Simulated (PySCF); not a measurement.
## CH4GeO: a changed input and its effect

System: CH4GeO, SMILES O=[CH][GeH3].
Method of run 1: RKS PBE-D4/def2-TZVPP, density fitting (PySCF 2.14.0).

The geometry comes from this level: PBE0-D4/def2-TZVP. Text and figures count atoms from 1; the logs count them from 0 in places.

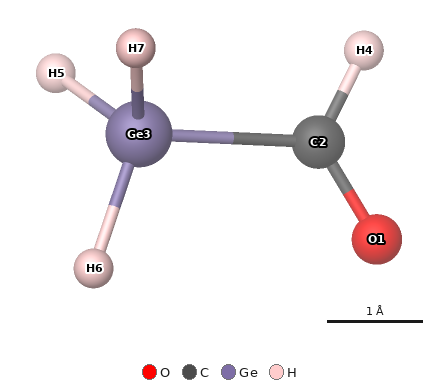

The input geometry (ball-and-stick view, seen at a tilt; atoms are numbered from 1 in the order of the input). Sticks mark near contacts. Bond lengths as drawn: C–Ge 2.01 Å, C–H 1.12 Å, C–O 1.20 Å and Ge–H 1.53 to 1.54 Å.

### Input file, run 1
```python
import json, numpy as np
from pyscf import gto, scf, dft, mp, cc
EV, BOHR = 27.211386245988, 0.529177210903
mol = gto.M(atom="""
O -0.521108 -1.688040 1.147919
C -0.311554 -1.147636 0.098528
Ge 0.226208 0.779646 -0.048889
H -0.412679 -1.721577 -0.853259
H -0.806559 1.508045 -0.925806
H 0.288590 1.391032 1.353590
H 1.595894 0.850343 -0.745171
""", basis="def2-tzvpp", charge=0, spin=0, max_memory=4335, verbose=0)
def mean_field(mol, dm=None):
    mf = dft.RKS(mol, xc="pbe").density_fit()
    mf.conv_tol = 1e-9; mf.grids.level = 4
    mf.kernel(dm0=dm)
    if not mf.converged: mf = mf.newton().run(mf.mo_coeff, mf.mo_occ)
    assert mf.converged
    return mf
def d4(mol):
    from pyscf.dispersion.dftd4 import DFTD4Dispersion
    real = gto.M(atom=[(mol.atom_pure_symbol(i), mol.atom_coord(i)) for i in range(7)], unit='B', charge=mol.charge, spin=None, basis='def2-svp', verbose=0)
    r = DFTD4Dispersion(real, xc="pbe", atm=True).get_dispersion(grad=True); return r["energy"], r["gradient"]
def energy_and_gradient(mol, dm=None):
    mf = mean_field(mol, dm); e, g = d4(mol)
    return mf, (mf.e_tot + e) * EV, (mf.nuc_grad_method().kernel()[:7] + g) * EV / BOHR
out = {}
mf = mean_field(mol); e = d4(mol)[0]
out.update(energy=(mf.e_tot + e) * EV, converged=True, dispersion=e * EV)
out['s2'] = mf.spin_square()[0]; out['nelec'] = mol.nelec
print(f"Total energy {out['energy']:.6f} eV, <S^2> {out['s2']:.4f}")
json.dump(out, open("out.json", "w"), default=float)
```

Command:
```bash
OMP_NUM_THREADS=2 python run.py
```

Hardware: 2 threads of Oxide Virtual Turin-like, 27 GiB of memory available, shared host.

### Output (run 1)
```
Total energy -59655.557552 eV, <S^2> 0.0000
```

The input of run 2 differs as follows (lines with − go, lines with + come):
```diff
-    mf = dft.RKS(mol, xc="pbe").density_fit()
+    mf = dft.RKS(mol, xc="pbe0").density_fit()
-    r = DFTD4Dispersion(real, xc="pbe", atm=True).get_dispersion(grad=True); return r["energy"], r["gradient"]
+    r = DFTD4Dispersion(real, xc="pbe0", atm=True).get_dispersion(grad=True); return r["energy"], r["gradient"]
```

How does run 2 compare with run 1?

The total energies belong to different models, so their difference says nothing on which is more stable or more accurate. The functional changes from PBE to PBE0.

### Output (run 2)
```
Total energy -59657.025175 eV, <S^2> 0.0000
```

### The two runs side by side

```tsv
quantity	run 1	run 2
outcome	converged	converged
total energy (hartree)	−2192.301304	−2192.355238
basis functions	166	166
wall time (shared host)	13 s	14 s
```
